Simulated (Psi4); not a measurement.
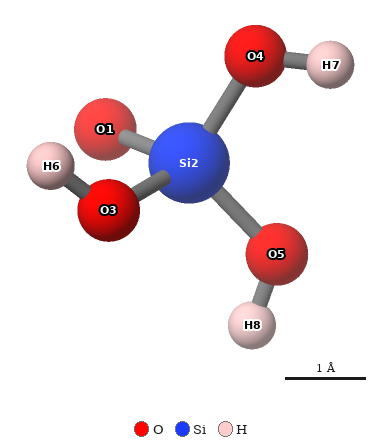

Figure 1. The structure as given in the input (ball-and-stick view, seen at a tilt; atoms are numbered from 1 in the order of the input). Bond lengths as drawn: H–O 0.96 Å and O–Si 1.62 to 1.66 Å.

# Run report: SiH3O4, energy and gradient calculation

- system: SiH3O4, multiplicity 4
- method: B3LYP/6-31G*, UKS (Psi4 1.11)

The geometry is that of the parent species in another charge or spin state. The geometry comes from this level: PBE0-D4/def2-TZVP.

Log:
```
Psi4 1.11 release

gradient() will perform analytic gradient computation.

   => Loading Basis Set <=

    Name: 6-31G*
    Role: ORBITAL
    Keyword: BASIS

         ---------------------------------------------------------
                                   SCF
                              UKS Reference
                        1 Threads,   2098 MiB Core
         ---------------------------------------------------------

  ==> Geometry <==

    Molecular point group: c1
    Full point group: C1

    Geometry (in Angstrom), charge = 0, multiplicity = 4:

       Center              X                  Y                   Z               Mass
    ------------   -----------------  -----------------  -----------------  -----------------
         O           -1.417600000000     0.247800000000     1.193000000000    15.994914619570
         SI          -0.195800000000     0.058700000000     0.091000000000    27.976926534650
         O            1.117100000000    -0.067300000000     1.049800000000    15.994914619570
         O           -0.249900000000     1.339100000000    -0.902700000000    15.994914619570
         O           -0.266300000000    -1.263500000000    -0.849700000000    15.994914619570
         H            1.271400000000     0.633000000000     1.686700000000     1.007825032230
         H           -0.094000000000     1.173100000000    -1.833800000000     1.007825032230
         H           -0.165000000000    -2.120800000000    -0.434300000000     1.007825032230

  Running in c1 symmetry.

  Rotational constants: A =      0.14230  B =      0.13534  C =      0.12250 [cm^-1]
  Rotational constants: A =   4265.98114  B =   4057.24800  C =   3672.60247 [MHz]
  Nuclear repulsion =  257.364163159559894

  Charge       = 0
  Multiplicity = 4
  Electrons    = 49
  Nalpha       = 26
  Nbeta        = 23

  ==> Algorithm <==

  SCF Algorithm Type is PK.
  DIIS enabled.
  MOM disabled.
  Fractional occupation disabled.
  Guess Type is SAD.
  Energy threshold   = 1.00e-09
  Density threshold  = 1.00e-08
  Integral threshold = 1.00e-12

  ==> Primary Basis <==

  Basis Set: 6-31G*
    Blend: 6-31G*
    Number of shells: 38
    Number of basis functions: 85
    Number of Cartesian functions: 85
    Spherical Harmonics?: false
    Max angular momentum: 2

  ==> DFT Potential <==

   => LibXC <=

    Version 7.1.2

   => Composite Functional: B3LYP <=

    B3LYP Hyb-GGA Exchange-Correlation Functional

    Deriv               =              1
    GGA                 =           TRUE
    Meta                =          FALSE

    Exchange Hybrid     =           TRUE
    MP2 Hybrid          =          FALSE

   => Exchange Functionals <=

    0.0800   Slater exchange
    0.7200         Becke 88

   => Exact (HF) Exchange <=

    0.2000               HF

   => Correlation Functionals <=

    0.1900   Vosko, Wilk & Nusair (VWN5_RPA)
    0.8100   Lee, Yang & Parr

   => LibXC Density Thresholds  <==

    XC_HYB_GGA_XC_B3LYP:  1.00E-15

   => Molecular Quadrature <=

    Radial Scheme          =       TREUTLER
    Pruning Scheme         =           NONE
    Nuclear Scheme         =       TREUTLER

    Blocking Scheme        =         OCTREE
    BS radius alpha        =              1
    Pruning alpha          =              1
    Radial Points          =             99
    Spherical Points       =            590
    Total Points           =         445465
    Total Blocks           =           3192
    Max Points             =            256
    Max Functions          =             83
    Weights Tolerance      =       1.00E-15

  ==> Integral Setup <==

  Using in-core PK algorithm.
   Calculation information:
      Number of atoms:                   8
      Number of AO shells:              38
      Number of primitives:             99
      Number of atomic orbitals:        85
      Number of basis functions:        85

      Integral cutoff                 1.00e-12
      Number of threads:                 1

  Performing in-core PK
  Using 13362680 doubles for integral storage.
  We computed 255029 shell quartets total.
  Whereas there are 274911 unique shell quartets.

  ==> DiskJK: Disk-Based J/K Matrices <==

    J tasked:                  Yes
    K tasked:                  Yes
    wK tasked:                  No
    Memory [MiB]:              668
    Schwarz Cutoff:          1E-12

  Cached 100.0% of DFT collocation blocks in 0.884 [GiB].

  Minimum eigenvalue in the overlap matrix is 8.9330838500E-03.
  Reciprocal condition number of the overlap matrix is 1.4515749992E-03.
    Using symmetric orthogonalization.

  ==> Pre-Iterations <==

  SCF Guess: Superposition of Atomic Densities via on-the-fly atomic UHF (no occupation information).

   -------------------------
    Irrep   Nso     Nmo
   -------------------------
     A         85      85
   -------------------------
    Total      85      85
   -------------------------

  ==> Iterations <==

                        Total Energy        Delta E     RMS |[F,P]|

   @UKS iter SAD:  -591.53712772017820   -5.91537e+02   0.00000e+00
   @UKS iter   1:  -591.48804570108155    4.90820e-02   1.31605e-02 DIIS/ADIIS
   @UKS iter   2:  -589.28663029311804    2.20142e+00   2.84409e-02 DIIS/ADIIS
   @UKS iter   3:  -591.82862567957920   -2.54200e+00   6.39917e-03 DIIS/ADIIS
   @UKS iter   4:  -591.71409369396167    1.14532e-01   8.70504e-03 DIIS/ADIIS
   @UKS iter   5:  -591.98610496495246   -2.72011e-01   1.15557e-03 DIIS/ADIIS
   @UKS iter   6:  -591.98233152097339    3.77344e-03   1.61552e-03 DIIS/ADIIS
   @UKS iter   7:  -591.99111327999799   -8.78176e-03   1.33146e-04 DIIS/ADIIS
   @UKS iter   8:  -591.99123498992810   -1.21710e-04   5.23811e-05 DIIS
   @UKS iter   9:  -591.99131330799025   -7.83181e-05   8.65936e-05 DIIS
   @UKS iter  10:  -591.99134057492870   -2.72669e-05   6.25108e-05 DIIS
   @UKS iter  11:  -591.99142678724741   -8.62123e-05   5.60285e-05 DIIS
   @UKS iter  12:  -591.99151014766187   -8.33604e-05   5.08333e-05 DIIS
   @UKS iter  13:  -591.99165665634098   -1.46509e-04   4.60079e-05 DIIS
   @UKS iter  14:  -591.99175484295813   -9.81866e-05   3.50013e-05 DIIS
   @UKS iter  15:  -591.99178482258117   -2.99796e-05   1.50377e-05 DIIS
   @UKS iter  16:  -591.99179752867701   -1.27061e-05   1.30757e-05 DIIS
   @UKS iter  17:  -591.99180140406997   -3.87539e-06   1.30686e-05 DIIS
   @UKS iter  18:  -591.99180791498611   -6.51092e-06   1.51759e-05 DIIS
   @UKS iter  19:  -591.99181362859690   -5.71361e-06   9.90541e-06 DIIS
   @UKS iter  20:  -591.99182404944997   -1.04209e-05   6.13912e-06 DIIS
   @UKS iter  21:  -591.99182560278825   -1.55334e-06   3.73366e-06 DIIS
   @UKS iter  22:  -591.99182625365881   -6.50871e-07   4.74719e-06 DIIS
   @UKS iter  23:  -591.99182632682061   -7.31618e-08   2.49433e-06 DIIS
   @UKS iter  24:  -591.99182636123589   -3.44153e-08   1.85649e-06 DIIS
   @UKS iter  25:  -591.99182639174080   -3.05049e-08   3.49137e-07 DIIS
   @UKS iter  26:  -591.99182639324761   -1.50681e-09   2.68331e-07 DIIS
   @UKS iter  27:  -591.99182639367154   -4.23938e-10   1.93639e-07 DIIS
   @UKS iter  28:  -591.99182639402932   -3.57772e-10   1.78388e-07 DIIS
   @UKS iter  29:  -591.99182639422452   -1.95200e-10   2.23078e-08 DIIS
   @UKS iter  30:  -591.99182639422770   -3.18323e-12   1.37973e-08 DIIS
   @UKS iter  31:  -591.99182639423657   -8.86757e-12   6.00968e-09 DIIS
  Energy and wave function converged.

  ==> Post-Iterations <==

   Electrons on quadrature grid:
      Nalpha   =   25.9999990544 ; deviation = -9.456e-07
      Nbeta    =   22.9999996887 ; deviation = -3.113e-07
      Ntotal   =   48.9999987431 ; deviation = -1.257e-06

   @Spin Contamination Metric:   1.301381836E-02
   @S^2 Expected:                3.750000000E+00
   @S^2 Observed:                3.763013818E+00
   @S   Expected:                1.500000000E+00
   @S   Observed:                1.500000000E+00

    Orbital Energies [Eh]
    ---------------------

    Alpha Occupied:

       1A    -66.230363     2A    -19.308714     3A    -19.233451
       4A    -19.207263     5A    -19.192056     6A     -5.369843
       7A     -3.729325     8A     -3.728775     9A     -3.728587
      10A     -1.105442    11A     -1.070883    12A     -1.060185
      13A     -1.041309    14A     -0.627228    15A     -0.580092
      16A     -0.564224    17A     -0.510152    18A     -0.497154
      19A     -0.466915    20A     -0.441277    21A     -0.422000
      22A     -0.411223    23A     -0.405204    24A     -0.389330
      25A     -0.372434    26A     -0.042713

    Alpha Virtual:

      27A      0.041394    28A      0.047853    29A      0.090161
      30A      0.136425    31A      0.141506    32A      0.157813
      33A      0.255119    34A      0.279972    35A      0.311086
      36A      0.327038    37A      0.516274    38A      0.570156
      39A      0.755899    40A      0.764306    41A      0.772400
      42A      0.804033    43A      0.844589    44A      0.880177
      45A      0.898569    46A      0.907948    47A      0.920500
      48A      0.933104    49A      0.940106    50A      0.962173
      51A      1.021418    52A      1.030289    53A      1.069878
      54A      1.126133    55A      1.157296    56A      1.198878
      57A      1.231502    58A      1.259830    59A      1.281321
      60A      1.381822    61A      1.644524    62A      1.658125
      63A      1.661003    64A      1.667676    65A      1.680577
      66A      1.702301    67A      1.709579    68A      1.719725
      69A      1.897691    70A      1.960584    71A      2.005729
      72A      2.022432    73A      2.073017    74A      2.355519
      75A      2.371997    76A      2.430880    77A      2.476963
      78A      2.622267    79A      2.662965    80A      2.689760
      81A      2.914511    82A      3.520424    83A      3.609764
      84A      3.659728    85A      3.678576

    Beta Occupied:

       1A    -66.230115     2A    -19.273542     3A    -19.218393
       4A    -19.197720     5A    -19.185051     6A     -5.369311
       7A     -3.729286     8A     -3.728705     9A     -3.728420
      10A     -1.065834    11A     -1.035213    12A     -1.022317
      13A     -0.979776    14A     -0.614186    15A     -0.566072
      16A     -0.554401    17A     -0.471994    18A     -0.426955
      19A     -0.403843    20A     -0.396125    21A     -0.367266
      22A     -0.361295    23A     -0.346895

    Beta Virtual:

      24A     -0.270253    25A     -0.254590    26A      0.018485
      27A      0.072010    28A      0.074435    29A      0.113431
      30A      0.155919    31A      0.161614    32A      0.176585
      33A      0.268192    34A      0.288668    35A      0.318383
      36A      0.334626    37A      0.528679    38A      0.589942
      39A      0.772916    40A      0.781321    41A      0.783613
      42A      0.819311    43A      0.876939    44A      0.899088
      45A      0.916728    46A      0.922852    47A      0.957136
      48A      0.959897    49A      0.967172    50A      0.979145
      51A      1.037350    52A      1.051975    53A      1.096233
      54A      1.138672    55A      1.172391    56A      1.208617
      57A      1.254295    58A      1.273857    59A      1.293991
      60A      1.395195    61A      1.674973    62A      1.683674
      63A      1.696738    64A      1.712013    65A      1.725651
      66A      1.726533    67A      1.744082    68A      1.761155
      69A      1.920947    70A      1.981653    71A      2.031931
      72A      2.043148    73A      2.096362    74A      2.375133
      75A      2.385120    76A      2.444519    77A      2.489591
      78A      2.648488    79A      2.675852    80A      2.697417
      81A      2.918119    82A      3.564914    83A      3.632309
      84A      3.674874    85A      3.696185

    Final Occupation by Irrep:
              A
    DOCC [    23 ]
    SOCC [     3 ]
    NA   [    26 ]
    NB   [    23 ]

  @UKS Final Energy:  -591.99182639423657

   => Energetics <=

    Nuclear Repulsion Energy =            257.3641631595598938
    One-Electron Energy =               -1328.0883639452099487
    Two-Electron Energy =                 524.2922503564631143
    DFT Exchange-Correlation Energy =     -45.5598759650495779
    Empirical Dispersion Energy =           0.0000000000000000
    VV10 Nonlocal Energy =                  0.0000000000000000
    Total Energy =                       -591.9918263942365684

  UHF NO Occupations:
  HONO-2 :   24  A 1.0000000
  HONO-1 :   25  A 1.0000000
  HONO-0 :   26  A 1.0000000
  LUNO+0 :   27  A 0.0028574
  LUNO+1 :   28  A 0.0014722
  LUNO+2 :   29  A 0.0010480
  LUNO+3 :   30  A 0.0005131

Computation Completed

Properties will be evaluated at   0.000000,   0.000000,   0.000000 [a0]

Properties computed using the SCF density matrix

 Multipole Moments:

 ------------------------------------------------------------------------------------
     Multipole            Electronic (a.u.)      Nuclear  (a.u.)        Total (a.u.)
 ------------------------------------------------------------------------------------

 L = 1.  Multiply by 2.5417464519 to convert [e a0] to [Debye]
 Dipole X            :         15.6551113          -15.6136731            0.0414382
 Dipole Y            :         -5.0373166            4.8299510           -0.2073656
 Dipole Z            :         -8.7388863            8.7225978           -0.0162884
 Magnitude           :                                                    0.2120918

 ------------------------------------------------------------------------------------

	total time  =         86 seconds =       1.43 minutes

         ------------------------------------------------------------
                                   SCF GRAD
         ------------------------------------------------------------

  ==> Geometry <==

    Molecular point group: c1
    Full point group: C1

    Geometry (in Angstrom), charge = 0, multiplicity = 4:

       Center              X                  Y                   Z               Mass
    ------------   -----------------  -----------------  -----------------  -----------------
         O           -1.417600000000     0.247800000000     1.193000000000    15.994914619570
         SI          -0.195800000000     0.058700000000     0.091000000000    27.976926534650
         O            1.117100000000    -0.067300000000     1.049800000000    15.994914619570
         O           -0.249900000000     1.339100000000    -0.902700000000    15.994914619570
         O           -0.266300000000    -1.263500000000    -0.849700000000    15.994914619570
         H            1.271400000000     0.633000000000     1.686700000000     1.007825032230
         H           -0.094000000000     1.173100000000    -1.833800000000     1.007825032230
         H           -0.165000000000    -2.120800000000    -0.434300000000     1.007825032230

  Nuclear repulsion =  257.364163159559894

  ==> Basis Set <==

  Basis Set: 6-31G*
    Blend: 6-31G*
    Number of shells: 38
    Number of basis functions: 85
    Number of Cartesian functions: 85
    Spherical Harmonics?: false
    Max angular momentum: 2

  ==> DirectJKGrad: Integral-Direct SCF Gradients <==

    Gradient:                    1
    J tasked:                  Yes
    K tasked:                  Yes
    wK tasked:                  No
    Integrals threads:           1
    Schwarz Cutoff:          1E-12

  ==> DFT Potential <==

   => LibXC <=

    Version 7.1.2

   => Composite Functional: B3LYP <=

    B3LYP Hyb-GGA Exchange-Correlation Functional

    Deriv               =              1
    GGA                 =           TRUE
    Meta                =          FALSE

    Exchange Hybrid     =           TRUE
    MP2 Hybrid          =          FALSE

   => Exchange Functionals <=

    0.0800   Slater exchange
    0.7200         Becke 88

   => Exact (HF) Exchange <=

    0.2000               HF

   => Correlation Functionals <=

    0.1900   Vosko, Wilk & Nusair (VWN5_RPA)
    0.8100   Lee, Yang & Parr

   => LibXC Density Thresholds  <==

    XC_HYB_GGA_XC_B3LYP:  1.00E-15

   => Molecular Quadrature <=

    Radial Scheme          =       TREUTLER
    Pruning Scheme         =           NONE
    Nuclear Scheme         =       TREUTLER

    Blocking Scheme        =         OCTREE
    BS radius alpha        =              1
    Pruning alpha          =              1
    Radial Points          =             99
    Spherical Points       =            590
    Total Points           =         445465
    Total Blocks           =           3192
    Max Points             =            256
    Max Functions          =             83
    Weights Tolerance      =       1.00E-15

  -Total Gradient:
     Atom            X                  Y                   Z
    ------   -----------------  -----------------  -----------------
       1        0.031833307097     0.002282889716    -0.026201280954
       2       -0.019841020015     0.005865426007     0.031086193094
       3       -0.016468412080     0.043864543643     0.006777371784
       4        0.004579568489    -0.035158815247    -0.022846712255
       5        0.018032502581    -0.008103429460     0.025631205989
       6       -0.010817596409    -0.045165921585    -0.038448674436
       7       -0.002189996935     0.007405612021     0.039121788853
       8       -0.005127470096     0.028978894311    -0.015142186843

	total time  =         11 seconds =       0.18 minutes

    Psi4 run time: 0:01:36.82
```

The run was set up as follows.

Input (job.in):
```
memory 2200 mb

molecule mol {
  0 4
  O     -1.417600     0.247800     1.193000
  Si    -0.195800     0.058700     0.091000
  O      1.117100    -0.067300     1.049800
  O     -0.249900     1.339100    -0.902700
  O     -0.266300    -1.263500    -0.849700
  H      1.271400     0.633000     1.686700
  H     -0.094000     1.173100    -1.833800
  H     -0.165000    -2.120800    -0.434300
  symmetry c1
  no_reorient
  no_com
}

set {
  basis 6-31G*
  reference uks
  puream false
  e_convergence 1e-09
  d_convergence 1e-08
  scf_type pk
  dft_radial_points 99
  dft_spherical_points 590
  maxiter 100
}

e = gradient("b3lyp")
```

Command:
```bash
psi4 -n 1 job.in job.out
```

Summary:

```csv
quantity,value
outcome,converged
total energy,−591.991826 hartree
basis functions,85
largest force,3.100 eV/Å
⟨S²⟩,3.763
dipole moment,0.54 D
hardware,"1 thread of AMD EPYC (Zen 3), 128 GiB of memory available, shared host"
wall time,99 s
peak memory,1.2 GiB
```
